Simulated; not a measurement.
Geometry relaxation, with input and output: C$_{2}$H$_{9}$AlSi (part 2 of 2)

C$_{2}$H$_{9}$AlSi; RKS PBE0-D4/def2-TZVP.

Geometry of the input (Å):
```
Al -0.2586  -0.1503  0.1320
C  -1.5669  1.2953  0.4257
C  -0.4338  -1.8409  1.1107
Si 0.8968  -0.2003  -2.0688
H  -2.5399  1.0212  0.0036
H  -1.2842  2.2421  -0.0469
H  -1.7410  1.4906  1.4907
H  -0.6705  -1.6805  2.1678
H  -1.2418  -2.4509  0.6922
H  0.4759  -2.4471  1.0632
H  0.3286  0.6497  -3.1589
H  2.2703  0.3994  -1.8345
H  1.1903  -1.5304  -2.6814
```

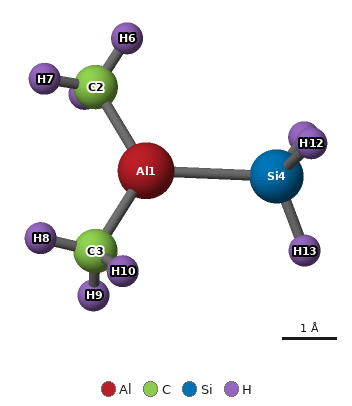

*The geometry at step 23 of the log (ball-and-stick view, seen at a tilt; atoms are numbered from 1 in the order of the input).*

**Trajectory as extended XYZ, continued**
```
13
Properties=species:S:1:pos:R:3:forces:R:3 step=6 energy=-16687.69161
Al   -0.4402   -0.2398   -0.0270   -0.0253   0.0063   0.0194
C    -1.5802    1.2897    0.4198   -0.0015  -0.0222   0.0025
C    -0.4381   -1.8402    1.1012   -0.0155   0.0108  -0.0083
Si    0.9418   -0.1802   -2.0709    0.0068   0.0015  -0.0175
H    -2.5946    1.1133    0.0379    0.0285  -0.0009   0.0053
H    -1.2355    2.2266   -0.0252    0.0010  -0.0046   0.0026
H    -1.6744    1.4341    1.5008    0.0069  -0.0052  -0.0234
H    -0.6560   -1.6121    2.1489    0.0073  -0.0030  -0.0142
H    -1.2218   -2.5283    0.7578    0.0149   0.0143   0.0018
H     0.5035   -2.3939    1.0555   -0.0014   0.0062   0.0012
H     0.3395    0.6514   -3.1552   -0.0046  -0.0007   0.0056
H     2.2886    0.4102   -1.7970   -0.0122  -0.0013   0.0175
H     1.1927   -1.5329   -2.6510   -0.0050  -0.0012   0.0074
13
Properties=species:S:1:pos:R:3:forces:R:3 step=8 energy=-16687.69205
Al   -0.4460   -0.2418   -0.0295   -0.0037   0.0039   0.0004
C    -1.5775    1.2897    0.4187    0.0014   0.0000   0.0004
C    -0.4371   -1.8390    1.0994    0.0006  -0.0022   0.0001
Si    0.9347   -0.1824   -2.0718    0.0007  -0.0024  -0.0025
H    -2.5904    1.1199    0.0323    0.0011  -0.0003  -0.0011
H    -1.2261    2.2262   -0.0215    0.0011  -0.0002  -0.0010
H    -1.6738    1.4303    1.4992   -0.0007   0.0001   0.0019
H    -0.6602   -1.6121    2.1457   -0.0006  -0.0006   0.0025
H    -1.2121   -2.5343    0.7531    0.0014   0.0000  -0.0011
H     0.5099   -2.3835    1.0579    0.0005   0.0014  -0.0008
H     0.3367    0.6510   -3.1565    0.0006  -0.0003  -0.0005
H     2.2774    0.4093   -1.7824   -0.0029  -0.0003   0.0024
H     1.1897   -1.5352   -2.6492    0.0004   0.0008  -0.0007
13
Properties=species:S:1:pos:R:3:forces:R:3 step=11 energy=-16687.69218
Al   -0.4527   -0.2425   -0.0289    0.0054  -0.0006   0.0017
C    -1.5748    1.2947    0.4208   -0.0046   0.0017   0.0005
C    -0.4341   -1.8396    1.1000   -0.0052  -0.0049   0.0022
Si    0.9241   -0.1874   -2.0737   -0.0010   0.0002   0.0038
H    -2.5835    1.1385    0.0176    0.0001   0.0031   0.0001
H    -1.2075    2.2309   -0.0073   -0.0012  -0.0006   0.0013
H    -1.6852    1.4275    1.5010    0.0004  -0.0004  -0.0016
H    -0.6825   -1.6222    2.1428    0.0017  -0.0001  -0.0074
H    -1.1846   -2.5525    0.7352    0.0069   0.0020   0.0022
H     0.5266   -2.3611    1.0745   -0.0044   0.0006   0.0016
H     0.3315    0.6465   -3.1608   -0.0008  -0.0009  -0.0001
H     2.2647    0.4052   -1.7762    0.0029   0.0004  -0.0029
H     1.1832   -1.5399   -2.6496   -0.0002  -0.0005  -0.0014
13
Properties=species:S:1:pos:R:3:forces:R:3 step=13 energy=-16687.69228
Al   -0.4518   -0.2411   -0.0260   -0.0016  -0.0016   0.0040
C    -1.5732    1.2974    0.4230   -0.0069  -0.0009  -0.0030
C    -0.4326   -1.8396    1.1011   -0.0059  -0.0061  -0.0023
Si    0.9204   -0.1896   -2.0741    0.0037   0.0023  -0.0002
H    -2.5775    1.1493    0.0056    0.0075   0.0025   0.0028
H    -1.1964    2.2348    0.0059   -0.0015  -0.0006   0.0026
H    -1.6964    1.4231    1.5027    0.0016  -0.0009  -0.0041
H    -0.7022   -1.6285    2.1398    0.0024  -0.0007  -0.0069
H    -1.1653   -2.5629    0.7207    0.0092   0.0062   0.0040
H     0.5360   -2.3473    1.0910   -0.0052   0.0014   0.0032
H     0.3246    0.6426   -3.1608   -0.0019   0.0000   0.0001
H     2.2629    0.4024   -1.7839    0.0002   0.0003  -0.0004
H     1.1767   -1.5428   -2.6494   -0.0016  -0.0020   0.0002
13
Properties=species:S:1:pos:R:3:forces:R:3 step=16 energy=-16687.69222 accepted=F
Al   -0.4472   -0.2376   -0.0184   -0.0308  -0.0122  -0.0164
C    -1.5670    1.3033    0.4278   -0.0084   0.0139   0.0036
C    -0.4286   -1.8393    1.1044   -0.0029  -0.0404   0.0175
Si    0.9082   -0.1954   -2.0784    0.0098   0.0055   0.0073
H    -2.5580    1.1779   -0.0287    0.0305   0.0010   0.0113
H    -1.1643    2.2451    0.0440   -0.0106  -0.0172   0.0113
H    -1.7257    1.4073    1.5056    0.0025   0.0018  -0.0218
H    -0.7574   -1.6433    2.1300    0.0178  -0.0148  -0.0436
H    -1.1119   -2.5901    0.6831    0.0418   0.0450   0.0245
H     0.5598   -2.3098    1.1405   -0.0477   0.0180   0.0057
H     0.3051    0.6335   -3.1638   -0.0018   0.0001   0.0035
H     2.2529    0.3969   -1.7989    0.0014  -0.0009  -0.0065
H     1.1592   -1.5507   -2.6516   -0.0017   0.0003   0.0035
13
Properties=species:S:1:pos:R:3:forces:R:3 step=18 energy=-16687.69249
Al   -0.4515   -0.2399   -0.0219   -0.0088  -0.0073  -0.0081
C    -1.5670    1.3025    0.4275    0.0041   0.0034   0.0024
C    -0.4295   -1.8392    1.1039    0.0013  -0.0033   0.0054
Si    0.9084   -0.1956   -2.0787    0.0036   0.0032   0.0009
H    -2.5586    1.1793   -0.0260    0.0012  -0.0006  -0.0009
H    -1.1642    2.2437    0.0441   -0.0010  -0.0016   0.0012
H    -1.7225    1.4059    1.5052   -0.0004   0.0009  -0.0010
H    -0.7566   -1.6413    2.1284    0.0019  -0.0023  -0.0041
H    -1.1115   -2.5907    0.6866    0.0046   0.0041   0.0010
H     0.5580   -2.3084    1.1411   -0.0054   0.0029   0.0006
H     0.3061    0.6339   -3.1640   -0.0015  -0.0001   0.0017
H     2.2522    0.3976   -1.7975    0.0030   0.0008  -0.0025
H     1.1619   -1.5499   -2.6532   -0.0025  -0.0001   0.0035
13
Properties=species:S:1:pos:R:3:forces:R:3 step=21 energy=-16687.69264
Al   -0.4542   -0.2407   -0.0211    0.0011  -0.0027   0.0007
C    -1.5629    1.3061    0.4301   -0.0038   0.0053   0.0009
C    -0.4281   -1.8395    1.1052   -0.0058  -0.0154   0.0077
Si    0.9020   -0.1988   -2.0804   -0.0028   0.0027  -0.0007
H    -2.5469    1.2000   -0.0442    0.0065   0.0012   0.0024
H    -1.1432    2.2481    0.0666   -0.0024  -0.0058   0.0020
H    -1.7373    1.3971    1.5061    0.0007  -0.0002  -0.0058
H    -0.7930   -1.6523    2.1191    0.0058  -0.0034  -0.0135
H    -1.0735   -2.6105    0.6651    0.0128   0.0122   0.0070
H     0.5711   -2.2806    1.1741   -0.0137   0.0068  -0.0009
H     0.2931    0.6285   -3.1638    0.0011  -0.0003  -0.0008
H     2.2472    0.3951   -1.8079    0.0001  -0.0006  -0.0004
H     1.1510   -1.5545   -2.6534    0.0002   0.0002   0.0014
13
Properties=species:S:1:pos:R:3:forces:R:3 step=23 energy=-16687.69277
Al   -0.4576   -0.2425   -0.0184   -0.0033   0.0037  -0.0023
C    -1.5561    1.3113    0.4335   -0.0052   0.0046   0.0012
C    -0.4269   -1.8413    1.1078   -0.0007  -0.0304   0.0054
Si    0.8892   -0.2027   -2.0840    0.0006  -0.0019   0.0005
H    -2.5290    1.2287   -0.0678    0.0080   0.0008   0.0038
H    -1.1134    2.2525    0.0956   -0.0027  -0.0069   0.0027
H    -1.7555    1.3879    1.5061   -0.0001   0.0012  -0.0049
H    -0.8455   -1.6716    2.1040    0.0116  -0.0057  -0.0239
H    -1.0156   -2.6390    0.6359    0.0214   0.0258   0.0172
H     0.5869   -2.2394    1.2232   -0.0306   0.0104  -0.0005
H     0.2771    0.6224   -3.1674   -0.0013  -0.0006   0.0021
H     2.2356    0.3914   -1.8179    0.0012   0.0000  -0.0001
H     1.1361   -1.5596   -2.6550    0.0011  -0.0011  -0.0012
13
Properties=species:S:1:pos:R:3:forces:R:3 step=25 energy=-16687.69289
Al   -0.4603   -0.2426   -0.0181   -0.0002   0.0007   0.0004
C    -1.5535    1.3143    0.4360   -0.0017   0.0014  -0.0009
C    -0.4265   -1.8418    1.1074   -0.0012  -0.0136   0.0017
Si    0.8840   -0.2060   -2.0855   -0.0005  -0.0001  -0.0003
H    -2.5217    1.2426   -0.0756    0.0035   0.0004   0.0015
H    -1.1007    2.2544    0.1090   -0.0015  -0.0025   0.0015
H    -1.7627    1.3849    1.5070    0.0004   0.0001  -0.0017
H    -0.8718   -1.6820    2.0931    0.0056  -0.0029  -0.0101
H    -0.9842   -2.6521    0.6214    0.0095   0.0120   0.0079
H     0.5926   -2.2169    1.2476   -0.0141   0.0049  -0.0001
H     0.2692    0.6183   -3.1678    0.0002   0.0000   0.0000
H     2.2310    0.3883   -1.8226   -0.0001   0.0001  -0.0003
H     1.1299   -1.5632   -2.6564    0.0001  -0.0004   0.0002
13
Properties=species:S:1:pos:R:3:forces:R:3 step=28 energy=-16687.69300
Al   -0.4641   -0.2432   -0.0174   -0.0012   0.0019  -0.0011
C    -1.5475    1.3193    0.4409   -0.0004   0.0012  -0.0006
C    -0.4262   -1.8428    1.1072    0.0024  -0.0114   0.0039
Si    0.8730   -0.2109   -2.0896    0.0029  -0.0020   0.0002
H    -2.5059    1.2684   -0.0912    0.0023   0.0007   0.0015
H    -1.0764    2.2583    0.1369   -0.0016  -0.0029   0.0012
H    -1.7762    1.3768    1.5086    0.0002   0.0001  -0.0016
H    -0.9230   -1.7028    2.0710    0.0054  -0.0033  -0.0105
H    -0.9228   -2.6759    0.5950    0.0074   0.0109   0.0083
H     0.6006   -2.1737    1.2971   -0.0152   0.0041  -0.0016
H     0.2557    0.6102   -3.1730   -0.0016   0.0001   0.0008
H     2.2210    0.3839   -1.8328   -0.0005   0.0001   0.0000
H     1.1171   -1.5699   -2.6571   -0.0002   0.0005  -0.0004
13
Properties=species:S:1:pos:R:3:forces:R:3 step=30 energy=-16687.69304
Al   -0.4673   -0.2437   -0.0183    0.0057   0.0002   0.0033
C    -1.5436    1.3223    0.4440    0.0093   0.0067   0.0019
C    -0.4267   -1.8431    1.1067    0.0117  -0.0102   0.0094
Si    0.8672   -0.2147   -2.0922   -0.0010   0.0012  -0.0012
H    -2.4958    1.2855   -0.0992   -0.0081   0.0005  -0.0041
H    -1.0612    2.2606    0.1550   -0.0029  -0.0077   0.0024
H    -1.7834    1.3708    1.5097    0.0005   0.0005  -0.0013
H    -0.9568   -1.7168    2.0545    0.0077  -0.0031  -0.0116
H    -0.8818   -2.6898    0.5794    0.0041   0.0051   0.0057
H     0.6030   -2.1447    1.3298   -0.0257   0.0075  -0.0039
H     0.2455    0.6040   -3.1749    0.0000  -0.0005  -0.0012
H     2.2153    0.3821   -1.8408   -0.0009   0.0001   0.0013
H     1.1108   -1.5744   -2.6581   -0.0003  -0.0001  -0.0006
13
Properties=species:S:1:pos:R:3:forces:R:3 step=33 energy=-16687.69311
Al   -0.4685   -0.2456   -0.0177   -0.0013  -0.0010  -0.0010
C    -1.5367    1.3254    0.4472    0.0030   0.0014   0.0013
C    -0.4281   -1.8451    1.1072    0.0029  -0.0105   0.0026
Si    0.8590   -0.2178   -2.0962   -0.0008   0.0001   0.0011
H    -2.4833    1.3025   -0.1067   -0.0010  -0.0004  -0.0011
H    -1.0421    2.2610    0.1708   -0.0010  -0.0013   0.0006
H    -1.7870    1.3679    1.5106    0.0004   0.0002  -0.0003
H    -1.0015   -1.7364    2.0316    0.0081  -0.0032  -0.0095
H    -0.8290   -2.7075    0.5619    0.0058   0.0104   0.0090
H     0.6010   -2.1099    1.3757   -0.0170   0.0035  -0.0020
H     0.2316    0.5985   -3.1775    0.0008  -0.0001   0.0000
H     2.2064    0.3824   -1.8494    0.0000   0.0003  -0.0010
H     1.1035   -1.5774   -2.6620    0.0002   0.0005   0.0003
13
Properties=species:S:1:pos:R:3:forces:R:3 step=35 energy=-16687.69314
Al   -0.4692   -0.2468   -0.0180   -0.0042  -0.0011  -0.0028
C    -1.5328    1.3267    0.4489    0.0009   0.0008  -0.0001
C    -0.4298   -1.8463    1.1068    0.0010  -0.0040   0.0019
Si    0.8554   -0.2189   -2.0983    0.0023   0.0003   0.0014
H    -2.4787    1.3082   -0.1068    0.0011  -0.0007   0.0007
H    -1.0347    2.2612    0.1752   -0.0003  -0.0002   0.0005
H    -1.7847    1.3679    1.5120   -0.0001   0.0003   0.0003
H    -1.0221   -1.7457    2.0199    0.0021  -0.0006  -0.0032
H    -0.8053   -2.7157    0.5553    0.0022   0.0048   0.0026
H     0.5974   -2.0941    1.3968   -0.0043   0.0007  -0.0008
H     0.2258    0.5956   -3.1797   -0.0006  -0.0007   0.0004
H     2.2018    0.3842   -1.8534    0.0005   0.0003  -0.0006
H     1.1023   -1.5784   -2.6632   -0.0005   0.0001  -0.0002
13
Properties=species:S:1:pos:R:3:forces:R:3 step=38 energy=-16687.69317
Al   -0.4720   -0.2487   -0.0202    0.0022   0.0039   0.0019
C    -1.5275    1.3286    0.4521    0.0013   0.0005   0.0006
C    -0.4336   -1.8478    1.1051    0.0034  -0.0024   0.0025
Si    0.8525   -0.2203   -2.1006   -0.0009  -0.0021  -0.0032
H    -2.4751    1.3147   -0.1006   -0.0028   0.0005  -0.0010
H    -1.0265    2.2616    0.1786   -0.0001  -0.0008   0.0001
H    -1.7761    1.3689    1.5160    0.0002  -0.0001  -0.0002
H    -1.0518   -1.7583    2.0020    0.0019  -0.0005  -0.0035
H    -0.7739   -2.7259    0.5455    0.0007   0.0005   0.0012
H     0.5908   -2.0717    1.4240   -0.0060   0.0008  -0.0014
H     0.2181    0.5874   -3.1844   -0.0009   0.0015   0.0017
H     2.1966    0.3897   -1.8596   -0.0009  -0.0007   0.0007
H     1.1037   -1.5802   -2.6623    0.0021  -0.0010   0.0006
13
Properties=species:S:1:pos:R:3:forces:R:3 step=40 energy=-16687.69318
Al   -0.4715   -0.2481   -0.0197   -0.0010  -0.0013  -0.0021
C    -1.5268    1.3293    0.4526   -0.0023   0.0006  -0.0018
C    -0.4338   -1.8480    1.1046   -0.0021  -0.0018  -0.0033
Si    0.8518   -0.2213   -2.1010    0.0013   0.0013   0.0006
H    -2.4751    1.3152   -0.0994    0.0036  -0.0004   0.0021
H    -1.0261    2.2621    0.1782   -0.0003  -0.0001   0.0000
H    -1.7744    1.3700    1.5167   -0.0001   0.0001   0.0002
H    -1.0557   -1.7605    1.9990   -0.0002  -0.0010   0.0008
H    -0.7695   -2.7268    0.5431    0.0014   0.0038   0.0023
H     0.5896   -2.0693    1.4275    0.0010  -0.0008   0.0013
H     0.2162    0.5864   -3.1840   -0.0001  -0.0010  -0.0002
H     2.1952    0.3901   -1.8600    0.0001   0.0005   0.0000
H     1.1053   -1.5811   -2.6621   -0.0011   0.0002   0.0000
```

**Summary**

```json
{"quantity": "outcome", "value": "converged"}
{"quantity": "total energy", "value": "−16687.6932 eV"}
{"quantity": "mean-field energy", "value": "−16687.4972 eV"}
{"quantity": "dispersion energy", "value": "−0.1960 eV"}
{"quantity": "SCF solution under orbital rotations", "value": "stable"}
{"quantity": "largest force (length of the vector) at the end", "value": "0.005 eV/Å"}
{"quantity": "dipole moment", "value": "1.38 D"}
{"quantity": "hardware", "value": "8 threads of Arm Neoverse V2, 23 GiB of memory available, shared host"}
{"quantity": "wall time", "value": "54 s (CPU time 6.2 min)"}
{"quantity": "peak memory", "value": "0.68 GiB"}
```
